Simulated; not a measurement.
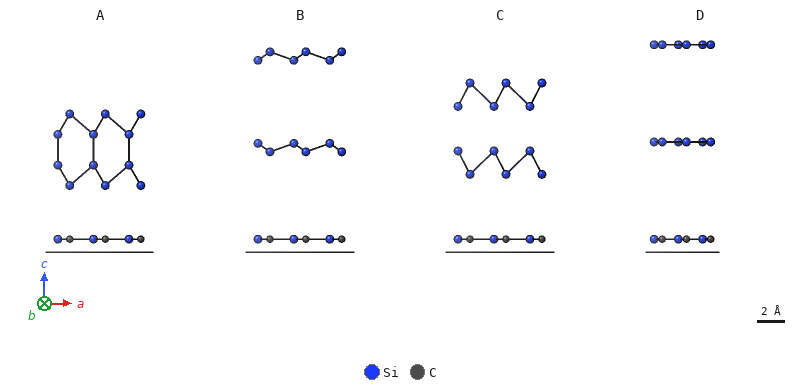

4 geometries from one relaxation of a crystal of Si$_{5}$C (a generated structure, set up in P-6m2) (coarse preliminary run), in shuffled order. Style: ball-and-stick. Shown: the 3 × 2 repeat of the cell, outlined in the plane, without the vacuum, along the b axis.

Computed with DFT PBE, scalar-relativistic, plane waves, PAW. Settings: plane-wave cutoff 420 eV; k-point mesh 12 × 12 × 1; occupations gaussian; smearing width 0.1 eV; no spin polarisation; cell and atoms relaxed; force threshold 0.04 eV/Å; at most 70 steps.

### Put them in the order of the run, from the start to the converged end.

D, B, C, A. They are steps 0, 10, 16, 33, at +34212 meV per atom, +1474 meV per atom, +370 meV per atom relative to the last. A Si atom moves most: 6.86 Å along the normal (−c). C stays in place. In the plane the drawn cell goes a 6.430 → 9.427 Å (+46.6 %), b 4.287 → 6.284 Å (+46.6 %). Near-neighbour distances that change, for instance: Si–Si 7.439 → 2.348 Å, Si–Si 2.475 → 3.951 Å, Si–Si 1.238 → 2.396 Å, C–Si 2.475 → 3.628 Å. New near contacts form, among them: Si–Si (7.44 → 2.35 Å). Near contacts open, among them: Si–Si (2.14 → 3.14 Å), Si–Si (2.48 → 3.95 Å). Bond angles that change, for instance: Si–Si–Si 120.0° → 82.0°. Over 29 accepted moves (33 points after the start) the energy falls by 34212 meV per atom. Largest force component: 0.00039 eV/Å at the start, 0.009 eV/Å at the end. The line search rejected the trial steps at points 20, 30 of the run, counted from 0. At 2 points the geometry stayed and the basis and grid were re-selected for the new cell (energy shift of 123 meV per atom at most each time). The run took 5.2 min on 1 thread of Intel(R) Xeon(R) Processor @ 2.50GHz (Skylake/Cascade Lake), with other jobs on the host, peak memory 0.38 GiB.

Limits of the set-up: without a dispersion correction the spacing of layers or molecules that only dispersion holds together is unreliable.
